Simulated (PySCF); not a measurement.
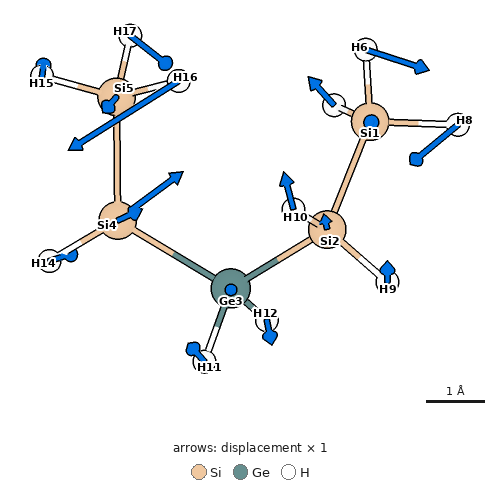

A relaxation of GeSi$_{4}$H$_{12}$. The starting structure is drawn; blue arrows show the displacements, at their true length. The two geometries are superimposed by the best rigid fit.

A ball-and-stick model, seen at a tilt.

The start comes from GFN2-xTB. Its atoms were then displaced at random by about 0.03 Å.

Computed with PBE0-D3(BJ)/def2-SVP geometry optimisation, gas phase in PySCF. 

What did the optimiser do to the structure, and how much energy did it gain?

An H atom moves most after the best rigid fit: 2.37 Å. Largest moves by element: H 2.37 Å, Si 0.60 Å, Ge 0.27 Å. Some distances before and after: H–Si 1.641 → 1.497 Å, Ge–H 1.430 → 1.542 Å, Si–Si 2.236 → 2.344 Å, H–Si 1.399 → 1.496 Å. Bond angles that change, for instance: Si–Ge–Si 120.0° → 107.3°, H–Si–H 100.6° → 109.0°, Si–Si–H 117.4° → 109.2°. Among other motions, groups turn about Si–Si by about 60°, Si–Si by about 50°, Ge–Si by about 45°. Over 40 geometry steps the energy falls by 93.4 kJ/mol.

The PBE0-D3(BJ)/def2-SVP geometry optimisation behind this (17 atoms in its input) needed 14 min of wall time on one thread of Arm Neoverse V1, with a peak memory of 0.7 GiB. The host was shared with other jobs, which can slow a run.
